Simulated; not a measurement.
Input file:

```
crystal:
  lattice:
    - [4.8207754706, 0.0, 0.0]
    - [0.0, 4.8207754706, 0.0]
    - [0.0, 0.0, 4.8207754706]
  atoms:
    - { symbol: Zn, position: [0.7706067502, 0.7706067502, 0.7706067502] }
    - { symbol: Zn, position: [0.7706067502, 0.2293932498, 0.2293932498] }
    - { symbol: Zn, position: [0.2293932498, 0.7706067502, 0.2293932498] }
    - { symbol: Zn, position: [0.2293932498, 0.2293932498, 0.7706067502] }
    - { symbol: S, position: [0.5, 0.5, 0.5] }
    - { symbol: O, position: [0.0, 0.0, 0.5] }
    - { symbol: O, position: [0.0, 0.5, 0.0] }
    - { symbol: O, position: [0.5, 0.0, 0.0] }
basis:
  ecutwfc: 420
kpoints:
  mp_grid: { grid: [8, 8, 8] }
hamiltonian:
  xc: pbe
scf:
  occupations: { method: gaussian, width: 0.02 }
output:
  forces: true
  stress: true
  eigenvalues: true
  write_density: true
  write_potential: true
  elf: true
  volumetric_format: npy
relax:
  adjacent_minimum: "off"
  f_tol: 0.01
  max_steps: 80
  cell: { stress_tol: 0.05 }
```

Launched as:

```sh
dft run input.yaml --threads 1 --pin off --max-ram 2048MiB --backend cpu --events-out ev --progress --plain --runs-dir out
```

Below, planes, directions and counts refer to the conventional cell (a = 4.82 Å, b = 4.82 Å, c = 4.82 Å, α = 90.00°, β = 90.00°, γ = 90.00°).

The fields are those of the relaxed geometry.

Space group P-43m; a structure generated by program, which may or may not match a known phase.

These are results of DFT PBE, scalar-relativistic, plane waves, PAW, not measurements.

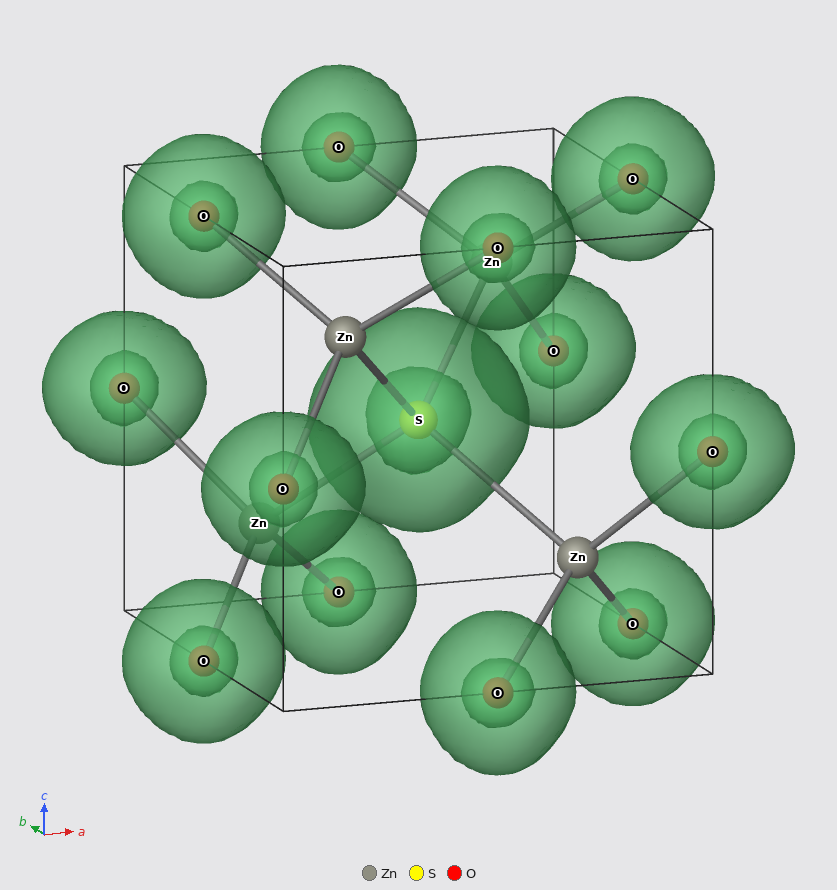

Zn4SO3. Isosurface of the ELF at 0.7 (green), seen slightly off an axis. Only the valence region is drawn (cores and ρ < 0.01 e/Å³ removed). Sticks mark near contacts.

Core electrons are frozen (PAW), and the valence fields are smoothed inside the atomic spheres.

Identify the bonds, lone pairs and shells in this picture.

Answer. The surface consists of three regions wrapped around O (the valence shell of each) and one region wrapped around S (its valence shell), counted in one cell of 8 atoms. Any copies at cell faces, edges or corners count once.

Values along some short contacts:
Zn–O (2.04 Å): the ELF peaks at about 0.85 in the valence shell of O, 0.6 Å from its nucleus, and is about 0.25 at the midpoint; no localised pair shows between them. Zn–S (2.26 Å): the ELF peaks at about 0.90 in the valence shell of S, 0.8 Å from its nucleus, and is about 0.55 at the midpoint.

Run time: the PBE cell relaxation behind this (8 atoms in its input) took 39 s of wall time on one thread of Arm Neoverse V2, with a peak memory of 0.41 GiB. The host was shared, so the time is rough. The program was a development build.
